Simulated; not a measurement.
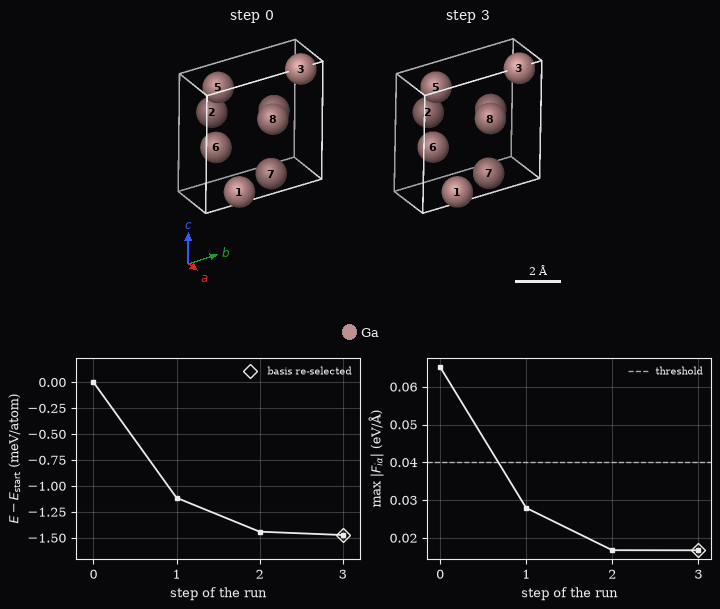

First and last geometry of a relaxation of a crystal of Ga (a generated structure, set up in P1) (coarse preliminary run), with the history of the run. The picture is a spheres-only view of the cell of the calculation, seen slightly off an axis.

Level of theory: DFT PBE, scalar-relativistic, plane waves, PAW.

Input file:
```yaml
crystal:
  lattice:
    - [5.3444374484, 0.0, 0.0]
    - [0.7906638763, 5.4256935041, 0.0]
    - [0.2581147416, 1.5134133979, 5.2737699234]
  atoms:
    - { symbol: Ga, position: [0.9692962371, 0.2976203595, 0.0898710941] }
    - { symbol: Ga, position: [0.0135141418, 0.280528558, 0.5936342293] }
    - { symbol: Ga, position: [0.9261726921, 0.8271817192, 0.9722988024] }
    - { symbol: Ga, position: [0.0747240846, 0.8036017051, 0.4667565136] }
    - { symbol: Ga, position: [0.4744769925, 0.2221091128, 0.9071251543] }
    - { symbol: Ga, position: [0.5179828894, 0.1986729261, 0.4123970436] }
    - { symbol: Ga, position: [0.4370842333, 0.698473281, 0.0297172928] }
    - { symbol: Ga, position: [0.586748729, 0.6718123383, 0.52819987] }
basis:
  ecutwfc: 420
kpoints:
  mp_grid: { grid: [4, 4, 4] }
hamiltonian:
  xc: pbe
scf:
  occupations: { method: gaussian, width: 0.1 }
  lower_state_search: "off"
output:
  forces: true
  stress: true
  eigenvalues: true
relax:
  adjacent_minimum: "off"
  f_tol: 0.04
  max_steps: 70
  cell: { stress_tol: 0.4 }
```

Launched with:
```bash
dft run input.yaml --threads 1 --pin off --max-ram 2560MiB --backend cpu --events-out ev --progress --plain --runs-dir out
```

Question: Did the run converge, and what did it change?

Answer: It converged. The energy falls by 1.5 meV per atom in 2 accepted moves (3 points after the start). The largest force component goes from 0.065 to 0.017 eV/Å. Pressure: 0.27 GPa at the start and −0.07 GPa at the end. At 1 point the geometry stayed and the basis and grid were re-selected for the new cell (energy shift of less than 0.05 meV per atom at most each time). The atom that moves furthest relative to the cell is Ga4 (0.046 Å along [−3 −2 2]). Cell: a 5.344 → 5.362 Å (+0.3 %), b 5.483 → 5.529 Å (+0.8 %), c 5.493 → 5.495 Å (+0.1 %), α 73.8° → 73.1°, β 87.3° → 87.1°, γ 81.7° → 80.8°. Volume +0.6 %. Some distances before and after: Ga1–Ga3 2.871 → 2.918 Å, Ga1–Ga6 2.948 → 2.984 Å, Ga2–Ga5 3.000 → 3.034 Å, Ga3–Ga5 2.964 → 2.936 Å. The space group stays P1 (No. 1).

```csv
step,"E − E(0), meV/atom","largest force component, eV/Å","pressure, GPa","volume, Å³/atom",note
0,0.00,0.0653,0.27,19.116,
1,-1.11,0.0279,-0.09,19.245,
2,-1.44,0.0167,-0.07,19.233,
3,-1.47,0.0167,-0.07,19.233,"same geometry, new basis"
```

Time and hardware: the PBE cell relaxation behind this (8 atoms in its input) took 2.7 min of wall time on one thread of Arm Neoverse V2, with a peak memory of 0.52 GiB. The host was shared, and the program was a development build.
